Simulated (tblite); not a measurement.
# C4H9NOSi: geometry relaxation

C4H9NOSi, computed with GFN2-xTB geometry optimisation, gas phase (tblite 0.8.0).

It belongs to a series of runs on one base structure; here: H on C replaced by CHO.

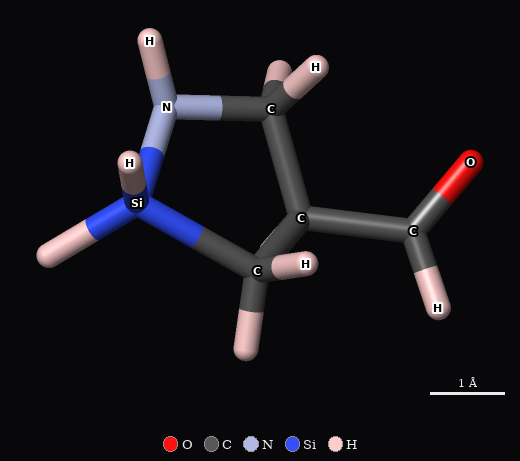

**Figure 1.** The input geometry (stick view, seen at a tilt).

The input:
```
{"job": {"kind": "relax", "xc": "GFN2-xTB", "basis": "xTB"}, "charge": 0, "multiplicity": 1}
O     -2.874200    -0.447800     0.349200
C     -2.177600     0.174700    -0.448300
C     -0.703800    -0.129600    -0.680300
C     -0.159100    -1.171100     0.287900
N      1.311900    -1.084000     0.230200
Si     1.864300     0.518600    -0.100800
C      0.138100     1.161800    -0.533100
H     -2.593900     0.980800    -1.056200
H     -0.619300    -0.504300    -1.711400
H     -0.497500    -0.979000     1.327100
H     -0.494100    -2.188800     0.026400
H      1.726300    -1.452100     1.077300
H      2.385900     1.094500     1.169900
H      2.794700     0.488100    -1.256000
H     -0.242400     1.797800     0.285900
H      0.133000     1.749400    -1.439200
```

The first line tells a small driver script what to run in tblite; the rest is the geometry in Å.

Command:
```bash
OMP_NUM_THREADS=1 python <driver script> task.json out
```

What the program printed:
```
step      E/eV     max force
  0    -594.83139    2.301
  1    -594.86368    2.766
  2    -594.91392    0.519
  3    -594.92891    0.493
  4    -594.97470    0.500
  5    -594.98798    0.368
  6    -595.01409    0.278
  7    -595.02484    0.328
  8    -595.03402    0.251
  9    -595.04058    0.212
 10    -595.04746    0.218
 11    -595.05356    0.176
 12    -595.05788    0.159
 13    -595.06053    0.141
 14    -595.06230    0.135
 15    -595.06410    0.095
 16    -595.06575    0.078
 17    -595.06656    0.084
 18    -595.06715    0.082
 19    -595.06764    0.057
 20    -595.06806    0.065
 21    -595.06844    0.057
 22    -595.06884    0.082
 23    -595.06932    0.084
 24    -595.06977    0.056
 25    -595.07008    0.043
 26    -595.07030    0.036
 27    -595.07054    0.046
 28    -595.07083    0.053
 29    -595.07111    0.040
 30    -595.07131    0.036
 31    -595.07148    0.034
 32    -595.07168    0.040
 33    -595.07194    0.039
 34    -595.07221    0.048
 35    -595.07249    0.047
 36    -595.07278    0.044
 37    -595.07315    0.054
 38    -595.07354    0.042
 39    -595.07388    0.046
 40    -595.07413    0.045
 41    -595.07437    0.042
 42    -595.07465    0.045
 43    -595.07494    0.037
 44    -595.07516    0.031
 45    -595.07529    0.023
 46    -595.07539    0.023
 47    -595.07547    0.030
 48    -595.07555    0.024
 49    -595.07563    0.025
 50    -595.07570    0.022
 51    -595.07576    0.017
 52    -595.07580    0.013
 53    -595.07584    0.019
 54    -595.07589    0.025
 55    -595.07595    0.025
 56    -595.07600    0.022
 57    -595.07603    0.014
 58    -595.07606    0.015
 59    -595.07609    0.015
 60    -595.07612    0.013
 61    -595.07614    0.010
 62    -595.07615    0.008
```

Trajectory as extended XYZ (Å, eV, eV/Å), 14 of the 63 frames kept, from step=0 to step=62:
```
16
Properties=species:S:1:pos:R:3:forces:R:3 step=0 energy=-594.83139
O    -2.8742   -0.4478    0.3492    1.0390   1.2190  -1.3310
C    -2.1776    0.1747   -0.4483   -0.3880  -1.7450   1.4490
C    -0.7038   -0.1296   -0.6803   -0.5520   0.6050   0.0780
C    -0.1591   -1.1711    0.2879    0.4380  -0.2090   0.4160
N     1.3119   -1.0840    0.2302   -0.3510  -0.0730   0.3970
Si    1.8643    0.5186   -0.1008    0.4390  -0.0240   0.1360
C     0.1381    1.1618   -0.5331   -0.2080   0.0290   0.2600
H    -2.5939    0.9808   -1.0562   -0.0400   0.2240  -0.1190
H    -0.6193   -0.5043   -1.7114    0.0960   0.1040   0.1730
H    -0.4975   -0.9790    1.3271   -0.1050   0.0620  -0.4850
H    -0.4941   -2.1888    0.0264    0.1560   0.2770  -0.0280
H     1.7263   -1.4521    1.0773   -0.0840  -0.4590  -0.2670
H     2.3859    1.0945    1.1699    0.0000   0.1210  -0.4930
H     2.7947    0.4881   -1.2560   -0.2190   0.0520   0.3610
H    -0.2424    1.7978    0.2859   -0.0100  -0.3240  -0.3780
H     0.1330    1.7494   -1.4392   -0.2120   0.1400  -0.1710
16
Properties=species:S:1:pos:R:3:forces:R:3 step=5 energy=-594.98798
O    -2.8727   -0.4266    0.3425    0.1070   0.0010  -0.0750
C    -2.1622    0.1451   -0.4405   -0.0570  -0.0180   0.3200
C    -0.7017   -0.1156   -0.6585   -0.0600   0.0140  -0.1690
C    -0.1444   -1.1609    0.2976   -0.0900  -0.0780   0.1280
N     1.3010   -1.0716    0.2736    0.0360  -0.1280   0.1090
Si    1.8668    0.5055   -0.0855   -0.1120   0.1770  -0.0260
C     0.1394    1.1610   -0.5408   -0.0680   0.0730   0.1050
H    -2.5659    0.9706   -1.0514    0.0230   0.1040  -0.1700
H    -0.6065   -0.4813   -1.6795    0.0710  -0.1120  -0.2470
H    -0.5315   -0.9632    1.2978   -0.1500   0.0310   0.2100
H    -0.4698   -2.1633    0.0146    0.0010  -0.1110  -0.0750
H     1.7230   -1.5544    1.0501    0.0190  -0.2780  -0.1160
H     2.4027    1.1351    1.1083    0.1670   0.3080   0.1120
H     2.7774    0.4942   -1.2151    0.1460  -0.0320  -0.1530
H    -0.2601    1.7757    0.2622   -0.0060   0.0900   0.0960
H     0.0968    1.7584   -1.4469   -0.0260  -0.0400  -0.0480
16
Properties=species:S:1:pos:R:3:forces:R:3 step=10 energy=-595.04746
O    -2.8629   -0.4206    0.3495    0.0860   0.1690  -0.1070
C    -2.1533    0.1518   -0.4337   -0.0820  -0.1430  -0.0140
C    -0.6988   -0.1252   -0.6656    0.0410   0.0310   0.0340
C    -0.1575   -1.1642    0.3197   -0.0380   0.0350  -0.0730
N     1.2891   -1.0544    0.3269   -0.0270   0.0650   0.0350
Si    1.8679    0.5170   -0.0642   -0.0610   0.0390  -0.0010
C     0.1248    1.1664   -0.5297    0.1450  -0.0620   0.0330
H    -2.5405    0.9750   -1.0675   -0.0540   0.0130   0.0200
H    -0.5864   -0.4902   -1.6968    0.0040   0.0000   0.1530
H    -0.5861   -0.9610    1.3127    0.0050  -0.1050  -0.0790
H    -0.4572   -2.1691    0.0040   -0.0030  -0.0040   0.1050
H     1.7261   -1.6833    0.9853    0.0110   0.0920  -0.1730
H     2.4470    1.2411    1.0748   -0.0250   0.0510  -0.0740
H     2.7865    0.4862   -1.2110   -0.0760  -0.0470   0.0780
H    -0.2772    1.7889    0.2737    0.0140  -0.0850  -0.0650
H     0.0708    1.7507   -1.4494    0.0600  -0.0490   0.1270
16
Properties=species:S:1:pos:R:3:forces:R:3 step=14 energy=-595.06230
O    -2.8571   -0.4013    0.3485   -0.1030  -0.0350   0.0410
C    -2.1513    0.1506   -0.4481    0.0220   0.1290   0.0320
C    -0.6957   -0.1270   -0.6631   -0.0400  -0.0190   0.0200
C    -0.1662   -1.1651    0.3223    0.0140  -0.0220   0.0560
N     1.2750   -1.0303    0.3488    0.0390  -0.0720  -0.0030
Si    1.8684    0.5264   -0.0510    0.0110   0.0060   0.0080
C     0.1324    1.1577   -0.5173   -0.0700   0.0100  -0.0270
H    -2.5417    0.9788   -1.0735   -0.0020  -0.0130  -0.0700
H    -0.5760   -0.4987   -1.6856    0.0440  -0.0100  -0.0200
H    -0.6078   -0.9809    1.3093   -0.0320   0.0080   0.0490
H    -0.4544   -2.1759    0.0180    0.0360  -0.0140  -0.0320
H     1.7331   -1.7158    0.9268    0.0470   0.0610  -0.0600
H     2.4591    1.2952    1.0503   -0.0330   0.0070  -0.0150
H     2.7777    0.4720   -1.1993   -0.0070  -0.0330   0.0050
H    -0.2804    1.7827    0.2741   -0.0060  -0.0460   0.0630
H     0.0774    1.7405   -1.4317    0.0790   0.0440  -0.0470
16
Properties=species:S:1:pos:R:3:forces:R:3 step=19 energy=-595.06764
O    -2.8694   -0.3880    0.3478   -0.0090   0.0510  -0.0120
C    -2.1559    0.1600   -0.4469   -0.0210  -0.0440  -0.0020
C    -0.7006   -0.1296   -0.6584    0.0130   0.0250   0.0010
C    -0.1686   -1.1682    0.3303    0.0100   0.0060  -0.0040
N     1.2726   -1.0273    0.3468    0.0260  -0.0240   0.0140
Si    1.8664    0.5288   -0.0482   -0.0310   0.0120  -0.0190
C     0.1285    1.1559   -0.5153    0.0190   0.0060   0.0230
H    -2.5434    0.9779   -1.0880    0.0210  -0.0060  -0.0270
H    -0.5681   -0.5035   -1.6794   -0.0260  -0.0020   0.0090
H    -0.6160   -0.9890    1.3173    0.0280   0.0010   0.0070
H    -0.4464   -2.1802    0.0190    0.0030   0.0070  -0.0070
H     1.7525   -1.7154    0.9008    0.0070  -0.0160  -0.0020
H     2.4536    1.3136    1.0424   -0.0190   0.0010   0.0060
H     2.7738    0.4583   -1.1953    0.0190  -0.0140  -0.0110
H    -0.2825    1.7711    0.2855   -0.0030   0.0050  -0.0190
H     0.0959    1.7446   -1.4297   -0.0360  -0.0080   0.0430
16
Properties=species:S:1:pos:R:3:forces:R:3 step=24 energy=-595.06977
O    -2.8834   -0.3660    0.3476    0.0170   0.0000   0.0030
C    -2.1591    0.1601   -0.4511    0.0280   0.0480   0.0000
C    -0.7013   -0.1301   -0.6522   -0.0100  -0.0280   0.0130
C    -0.1634   -1.1688    0.3342   -0.0060  -0.0090  -0.0040
N     1.2789   -1.0294    0.3484   -0.0250   0.0250  -0.0290
Si    1.8647    0.5289   -0.0514    0.0330  -0.0140   0.0080
C     0.1261    1.1557   -0.5077   -0.0190  -0.0050  -0.0100
H    -2.5341    0.9714   -1.1092    0.0030  -0.0200  -0.0270
H    -0.5734   -0.5053   -1.6737    0.0120   0.0100   0.0090
H    -0.6071   -0.9918    1.3234    0.0200  -0.0110  -0.0050
H    -0.4412   -2.1784    0.0162   -0.0060  -0.0130   0.0240
H     1.7646   -1.7251    0.8881   -0.0170   0.0040  -0.0030
H     2.4420    1.3224    1.0386    0.0010  -0.0030   0.0010
H     2.7777    0.4466   -1.1956   -0.0120   0.0100   0.0130
H    -0.2867    1.7711    0.2907    0.0050  -0.0020   0.0370
H     0.0881    1.7476   -1.4177   -0.0240   0.0070  -0.0280
16
Properties=species:S:1:pos:R:3:forces:R:3 step=29 energy=-595.07111
O    -2.8854   -0.3472    0.3487    0.0010   0.0250   0.0210
C    -2.1568    0.1671   -0.4540   -0.0200  -0.0340  -0.0090
C    -0.7022   -0.1319   -0.6471    0.0090   0.0100  -0.0160
C    -0.1627   -1.1718    0.3353    0.0060   0.0060   0.0130
N     1.2788   -1.0299    0.3389    0.0220  -0.0280  -0.0060
Si    1.8653    0.5295   -0.0531   -0.0250   0.0150  -0.0010
C     0.1231    1.1561   -0.5039    0.0080  -0.0020   0.0060
H    -2.5280    0.9627   -1.1326   -0.0040   0.0010  -0.0050
H    -0.5733   -0.5046   -1.6685    0.0220  -0.0060  -0.0190
H    -0.5946   -0.9971    1.3289   -0.0230   0.0130   0.0140
H    -0.4408   -2.1833    0.0229   -0.0090   0.0090  -0.0010
H     1.7656   -1.7243    0.8793   -0.0030   0.0000  -0.0040
H     2.4350    1.3246    1.0399    0.0100  -0.0070  -0.0020
H     2.7788    0.4433   -1.1946    0.0030   0.0190  -0.0020
H    -0.2849    1.7668    0.3027    0.0100  -0.0160  -0.0150
H     0.0745    1.7490   -1.4144   -0.0080  -0.0030   0.0260
16
Properties=species:S:1:pos:R:3:forces:R:3 step=33 energy=-595.07194
O    -2.8860   -0.3284    0.3559    0.0080   0.0070   0.0020
C    -2.1575    0.1657   -0.4593    0.0170   0.0300   0.0100
C    -0.7017   -0.1339   -0.6469   -0.0120  -0.0310  -0.0030
C    -0.1618   -1.1719    0.3384   -0.0080   0.0000  -0.0160
N     1.2811   -1.0347    0.3306   -0.0220   0.0240   0.0070
Si    1.8627    0.5302   -0.0537    0.0280  -0.0260   0.0000
C     0.1211    1.1551   -0.5012   -0.0180  -0.0160   0.0030
H    -2.5244    0.9546   -1.1493   -0.0170  -0.0260  -0.0030
H    -0.5661   -0.5049   -1.6685    0.0150  -0.0140   0.0030
H    -0.5919   -0.9960    1.3343    0.0140   0.0200  -0.0300
H    -0.4425   -2.1833    0.0274   -0.0150   0.0070   0.0070
H     1.7665   -1.7277    0.8735    0.0170  -0.0040   0.0040
H     2.4340    1.3250    1.0393   -0.0010  -0.0110  -0.0010
H     2.7793    0.4476   -1.1930   -0.0050   0.0160  -0.0020
H    -0.2827    1.7605    0.3095   -0.0220   0.0080   0.0180
H     0.0624    1.7508   -1.4082    0.0190   0.0150   0.0020
16
Properties=species:S:1:pos:R:3:forces:R:3 step=38 energy=-595.07354
O    -2.8803   -0.2860    0.3739    0.0330   0.0070   0.0080
C    -2.1555    0.1696   -0.4671   -0.0180  -0.0340  -0.0060
C    -0.7022   -0.1420   -0.6510    0.0220   0.0360  -0.0020
C    -0.1632   -1.1733    0.3380    0.0150  -0.0030   0.0160
N     1.2805   -1.0408    0.3174    0.0320  -0.0190   0.0190
Si    1.8617    0.5266   -0.0562   -0.0220   0.0270  -0.0020
C     0.1145    1.1502   -0.4925    0.0230   0.0260   0.0060
H    -2.5274    0.9288   -1.1856    0.0000  -0.0020  -0.0190
H    -0.5469   -0.5136   -1.6691   -0.0370   0.0100  -0.0090
H    -0.5813   -0.9829    1.3343   -0.0190   0.0170   0.0190
H    -0.4547   -2.1849    0.0406    0.0060  -0.0160  -0.0030
H     1.7729   -1.7284    0.8625   -0.0240  -0.0070  -0.0150
H     2.4319    1.3164    1.0410   -0.0020  -0.0120   0.0050
H     2.7793    0.4649   -1.1950   -0.0080  -0.0050  -0.0150
H    -0.2870    1.7459    0.3283   -0.0210  -0.0260  -0.0080
H     0.0500    1.7586   -1.3911    0.0190   0.0000   0.0050
16
Properties=species:S:1:pos:R:3:forces:R:3 step=43 energy=-595.07494
O    -2.8656   -0.2531    0.3921   -0.0070  -0.0010  -0.0010
C    -2.1517    0.1683   -0.4754    0.0150   0.0220   0.0140
C    -0.6980   -0.1444   -0.6548   -0.0150  -0.0100  -0.0100
C    -0.1617   -1.1721    0.3411   -0.0180   0.0200  -0.0160
N     1.2829   -1.0434    0.3162   -0.0320   0.0170  -0.0080
Si    1.8600    0.5268   -0.0560    0.0080  -0.0170   0.0100
C     0.1123    1.1504   -0.4850   -0.0110  -0.0150  -0.0070
H    -2.5297    0.9028   -1.2181    0.0000  -0.0360   0.0030
H    -0.5426   -0.5159   -1.6725    0.0040   0.0100  -0.0110
H    -0.5812   -0.9672    1.3355    0.0150  -0.0150  -0.0140
H    -0.4592   -2.1854    0.0513    0.0230   0.0230   0.0140
H     1.7731   -1.7419    0.8476    0.0140  -0.0050   0.0070
H     2.4328    1.3110    1.0420    0.0070   0.0020   0.0240
H     2.7735    0.4765   -1.1997   -0.0190  -0.0130  -0.0060
H    -0.3004    1.7292    0.3417    0.0140   0.0120  -0.0040
H     0.0481    1.7674   -1.3773    0.0040   0.0070   0.0030
16
Properties=species:S:1:pos:R:3:forces:R:3 step=48 energy=-595.07555
O    -2.8602   -0.2350    0.4017   -0.0080  -0.0010   0.0200
C    -2.1503    0.1691   -0.4770    0.0040  -0.0090  -0.0150
C    -0.6981   -0.1450   -0.6584    0.0060  -0.0090   0.0110
C    -0.1621   -1.1693    0.3397    0.0160  -0.0140   0.0070
N     1.2822   -1.0447    0.3116    0.0180   0.0020   0.0040
Si    1.8597    0.5261   -0.0544    0.0090   0.0080   0.0050
C     0.1112    1.1495   -0.4825    0.0020   0.0050   0.0000
H    -2.5328    0.8823   -1.2358   -0.0200   0.0050  -0.0120
H    -0.5410   -0.5144   -1.6767    0.0030   0.0070   0.0060
H    -0.5761   -0.9616    1.3350   -0.0110   0.0060  -0.0010
H    -0.4581   -2.1839    0.0583   -0.0080  -0.0110  -0.0170
H     1.7739   -1.7423    0.8437   -0.0090   0.0030  -0.0040
H     2.4324    1.3030    1.0503    0.0020  -0.0040  -0.0030
H     2.7659    0.4789   -1.2042   -0.0090  -0.0070   0.0060
H    -0.3018    1.7233    0.3472    0.0070   0.0150   0.0060
H     0.0475    1.7731   -1.3699   -0.0010   0.0030  -0.0130
16
Properties=species:S:1:pos:R:3:forces:R:3 step=52 energy=-595.07580
O    -2.8578   -0.2270    0.4073    0.0060  -0.0030   0.0070
C    -2.1507    0.1675   -0.4782    0.0060   0.0080  -0.0020
C    -0.6973   -0.1453   -0.6584   -0.0020   0.0080   0.0010
C    -0.1611   -1.1699    0.3396   -0.0070   0.0050  -0.0020
N     1.2831   -1.0438    0.3130   -0.0080  -0.0010  -0.0010
Si    1.8601    0.5274   -0.0516   -0.0080  -0.0030  -0.0060
C     0.1114    1.1504   -0.4813   -0.0040   0.0010   0.0050
H    -2.5374    0.8726   -1.2433   -0.0050  -0.0080  -0.0050
H    -0.5386   -0.5124   -1.6773    0.0030   0.0020   0.0060
H    -0.5775   -0.9592    1.3334   -0.0020  -0.0130   0.0010
H    -0.4575   -2.1849    0.0577    0.0020   0.0090  -0.0070
H     1.7737   -1.7459    0.8395    0.0070   0.0000   0.0070
H     2.4349    1.3027    1.0528    0.0020  -0.0020  -0.0040
H     2.7604    0.4773   -1.2049    0.0090   0.0000   0.0000
H    -0.3006    1.7244    0.3491   -0.0020   0.0070  -0.0010
H     0.0474    1.7749   -1.3687    0.0020  -0.0100   0.0020
16
Properties=species:S:1:pos:R:3:forces:R:3 step=57 energy=-595.07603
O    -2.8525   -0.2203    0.4144   -0.0040   0.0070   0.0010
C    -2.1508    0.1675   -0.4786   -0.0030  -0.0060   0.0090
C    -0.6970   -0.1426   -0.6574    0.0020  -0.0060   0.0010
C    -0.1616   -1.1692    0.3388    0.0010  -0.0050   0.0010
N     1.2827   -1.0445    0.3129   -0.0010   0.0040   0.0040
Si    1.8590    0.5270   -0.0515    0.0120  -0.0030   0.0010
C     0.1111    1.1528   -0.4787    0.0050   0.0010  -0.0050
H    -2.5449    0.8594   -1.2521    0.0050  -0.0060   0.0030
H    -0.5354   -0.5087   -1.6758    0.0000   0.0030  -0.0040
H    -0.5790   -0.9622    1.3328    0.0000  -0.0090   0.0040
H    -0.4576   -2.1828    0.0526   -0.0060  -0.0030  -0.0040
H     1.7746   -1.7451    0.8409   -0.0120   0.0070  -0.0020
H     2.4368    1.2980    1.0542    0.0010   0.0030  -0.0050
H     2.7587    0.4763   -1.2057    0.0050   0.0030   0.0020
H    -0.2999    1.7297    0.3500   -0.0060  -0.0020  -0.0030
H     0.0482    1.7736   -1.3683    0.0030   0.0120  -0.0030
16
Properties=species:S:1:pos:R:3:forces:R:3 step=62 energy=-595.07615
O    -2.8509   -0.2140    0.4194    0.0040   0.0040   0.0010
C    -2.1506    0.1667   -0.4778   -0.0040  -0.0010   0.0000
C    -0.6967   -0.1421   -0.6567   -0.0030   0.0040  -0.0020
C    -0.1623   -1.1698    0.3388    0.0000   0.0000  -0.0030
N     1.2815   -1.0433    0.3147    0.0020   0.0000   0.0000
Si    1.8599    0.5268   -0.0511   -0.0060   0.0050  -0.0020
C     0.1115    1.1538   -0.4781   -0.0010  -0.0010   0.0000
H    -2.5469    0.8507   -1.2569    0.0000   0.0020  -0.0010
H    -0.5336   -0.5066   -1.6756   -0.0060  -0.0030   0.0000
H    -0.5806   -0.9664    1.3333   -0.0010  -0.0020  -0.0030
H    -0.4585   -2.1827    0.0493    0.0030  -0.0030  -0.0020
H     1.7731   -1.7459    0.8396    0.0020  -0.0020   0.0070
H     2.4389    1.2990    1.0528    0.0010   0.0020   0.0000
H     2.7596    0.4763   -1.2055    0.0020   0.0010   0.0020
H    -0.3012    1.7308    0.3499    0.0040  -0.0040   0.0000
H     0.0492    1.7756   -1.3676    0.0010  -0.0020   0.0030
```

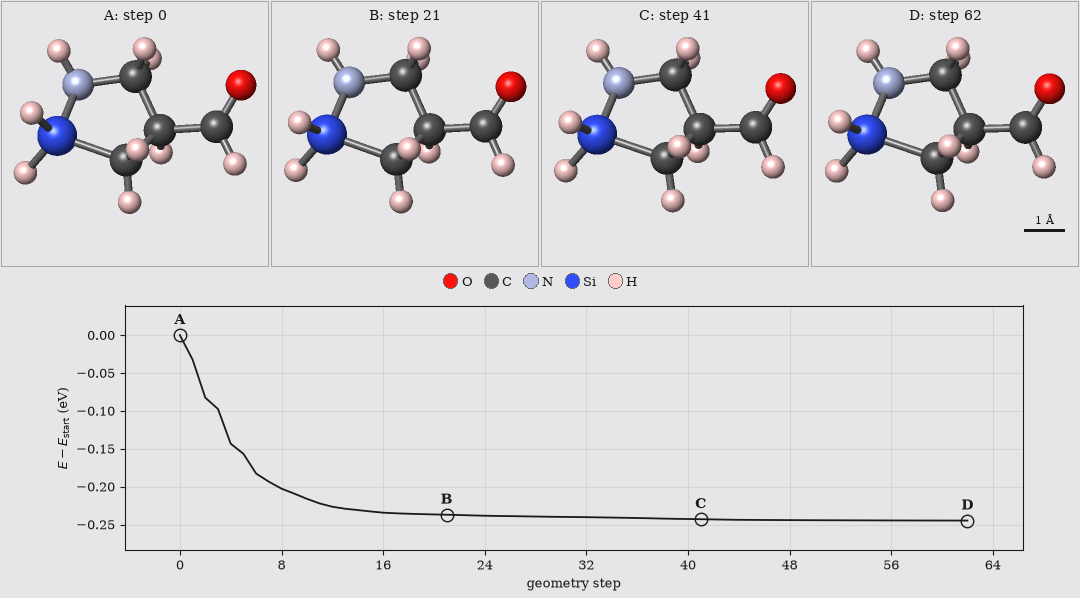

**Figure 2.** Frames of the relaxation (ball-and-stick view, seen at a tilt) above the curves, on which the letters mark them (steps are counted from 0).

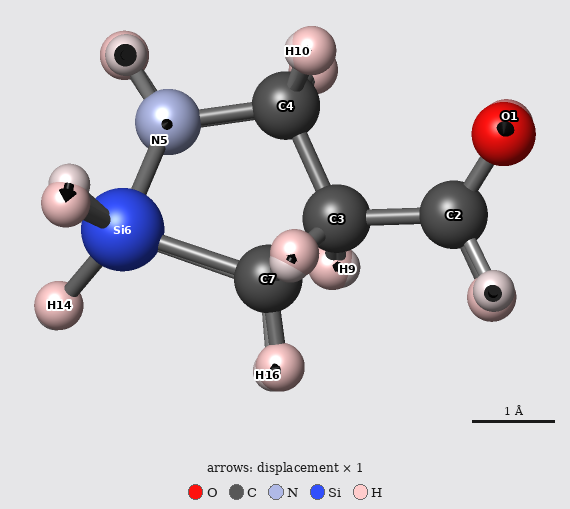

**Figure 3.** Start (faint) and end (solid) with the displacements as black arrows, at true length (ball-and-stick view, seen at a tilt). The two geometries are laid on each other by the best rigid fit. The largest move after the best rigid fit is that of H12, 0.38 Å. Largest moves by element: H 0.38 Å, O 0.24 Å, N 0.10 Å, C 0.06 Å, Si 0.05 Å. Distances before and after: O1–C2 1.228 → 1.200 Å, C2–C3 1.523 → 1.497 Å, C4–N5 1.475 → 1.450 Å, Si6–H13 1.489 → 1.466 Å. Among the angles that change: Si6–N5–H12 111.5° → 125.9°, N5–Si6–H13 107.9° → 117.1°, H13–Si6–H14 116.9° → 111.7°. Over 62 geometry steps the energy falls by 0.245 eV. The largest force component goes from 1.7 to 0.007 eV/Å. (Atoms are counted from 1 in the order of the input.)

Summary:

```tsv
quantity	value
outcome	converged
total energy	−595.0761 eV
hardware	1 CPU thread, shared host
wall time	0.63 s
peak memory	0.18 GiB
```

Hardware: one thread of Arm Neoverse N1. The machine was shared with other jobs.
